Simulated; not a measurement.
# Band gap in an electric field: 1T-BiTeCl under honeycomb PbTe, AB

Runs of 1T-BiTeCl under honeycomb PbTe, AB, by r²SCAN; each point is a run of its own. Spin–orbit coupling is left out, which changes the bands of Bi and Pb strongly.

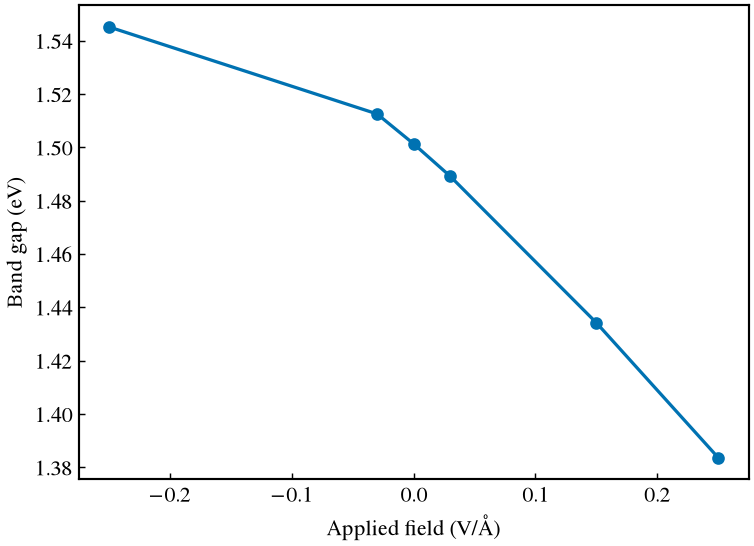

Without a field the gap is 1.50 eV; at 0.25 V/Å it is 1.38 eV.

Values given without a source come from calculations.

Measured cost of this study's runs, whether or not they are used above (r2SCAN-D4, BiTe2PbCl, 5 atoms, k-mesh 12×12×1, cutoff 500 eV), all on 4 threads of Intel Xeon Platinum 8488C (Sapphire Rapids), shared host:

| run | runs | wall time |
| --- | --- | --- |
| SCF, bands and DOS | 2 | 36 to 38 s each |
| SCF and bands | 4 | 28 to 30 s each |
